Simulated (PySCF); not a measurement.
```xyz
11
charge 0, multiplicity 1
B    -1.9030    0.1486    0.0306
C    -0.3870    0.3677    0.0002
C     0.4698    1.2724   -0.6789
C     1.7026    0.6240   -0.7776
C     1.5063   -0.6223   -0.1687
Br    2.8072   -1.9749   -0.0084
O     0.2976   -0.7312    0.2908
H    -2.3901   -0.9209    0.1714
H    -2.6026    1.0667   -0.2209
H     0.1053    2.1629   -1.1535
H     2.5560    0.9572   -1.2666
```

Geometry: a frame of a GFN2-xTB molecular-dynamics simulation, not a minimum.

Describe the molecule in this file.

It has 11 atoms: 4 carbon, 4 hydrogen, 1 boron, 1 bromine and 1 oxygen (C₄H₄BBrO). Its SMILES string is `Bc1ccc(Br)o1`. Independent rings (smallest set): 1 of 5 members, 1 of them aromatic. Among its groups: C–Br bond, B–H bond. Coordination, clear cases only: 1 B trigonal planar; 3 C trigonal planar; 1 O bent.

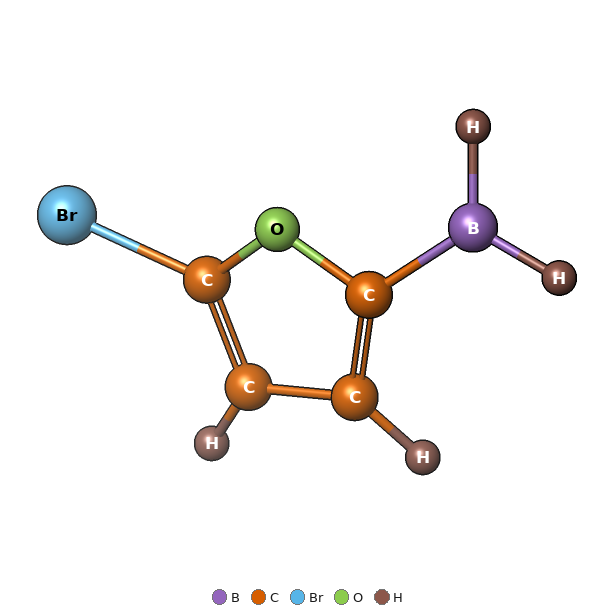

Run time: the PBE0/pcSseg-1 NMR shielding run behind this (11 atoms in its input) took 48 s of wall time on one thread (processor not recorded).
